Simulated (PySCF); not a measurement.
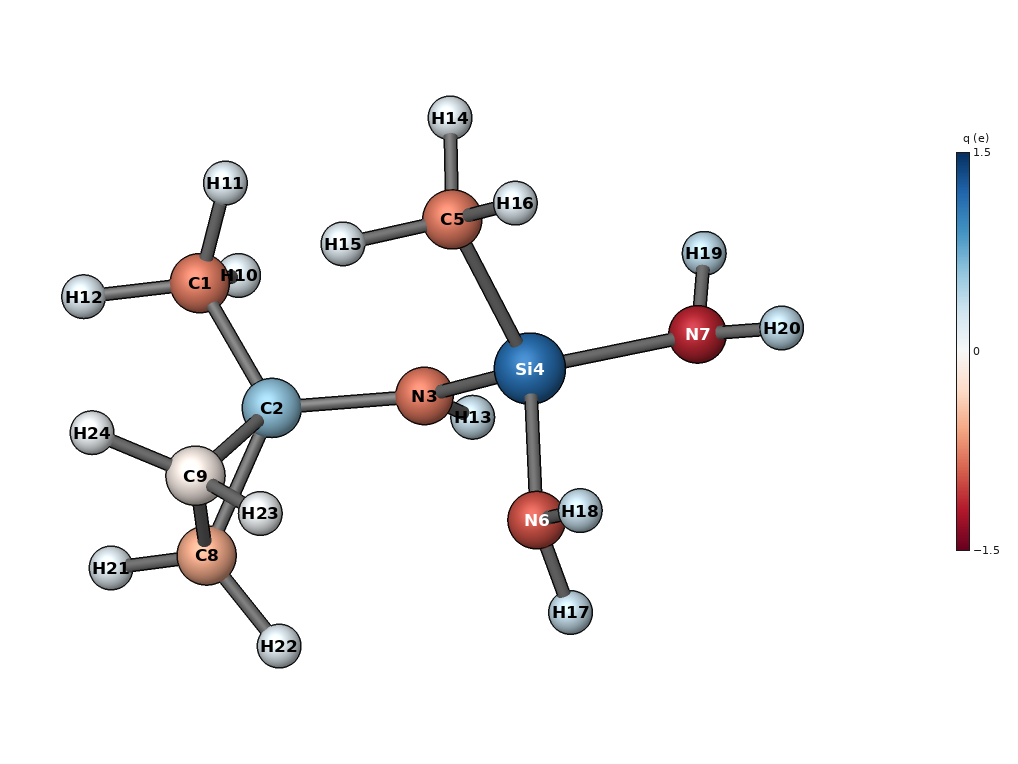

Atoms are coloured by their ESP-fitted charges. Computed geometry: GFN2-xTB optimisation. No frequency run is at hand to confirm it as a minimum. Method: PBE0/pcSseg-1, gas phase (PySCF 2.14.0).

List the ESP-fitted charges.

```json
{"atom": "C1", "value (e)": "−0.76"}
{"atom": "C2", "value (e)": "0.60"}
{"atom": "N3", "value (e)": "−0.79"}
{"atom": "Si4", "value (e)": "1.14"}
{"atom": "C5", "value (e)": "−0.78"}
{"atom": "N6", "value (e)": "−0.96"}
{"atom": "N7", "value (e)": "−1.14"}
{"atom": "C8", "value (e)": "−0.56"}
{"atom": "C9", "value (e)": "−0.09"}
{"atom": "H10", "value (e)": "0.18"}
{"atom": "H11", "value (e)": "0.18"}
{"atom": "H12", "value (e)": "0.20"}
{"atom": "H13", "value (e)": "0.33"}
{"atom": "H14", "value (e)": "0.16"}
{"atom": "H15", "value (e)": "0.17"}
{"atom": "H16", "value (e)": "0.18"}
{"atom": "H17", "value (e)": "0.35"}
{"atom": "H18", "value (e)": "0.34"}
{"atom": "H19", "value (e)": "0.39"}
{"atom": "H20", "value (e)": "0.38"}
{"atom": "H21", "value (e)": "0.17"}
{"atom": "H22", "value (e)": "0.17"}
{"atom": "H23", "value (e)": "0.05"}
{"atom": "H24", "value (e)": "0.07"}
```

The geometry is semi-empirical. Around Si such bond lengths and angles can be off by a tenth of an ångström or more and by several degrees, and values that hang on the shape move with them.

Timing: the PBE0/pcSseg-1 NMR shielding run behind this (24 atoms in its input) took 98 s on one thread of Arm Neoverse N1, with a peak memory of 0.98 GiB. The host was shared, so the time is rough.
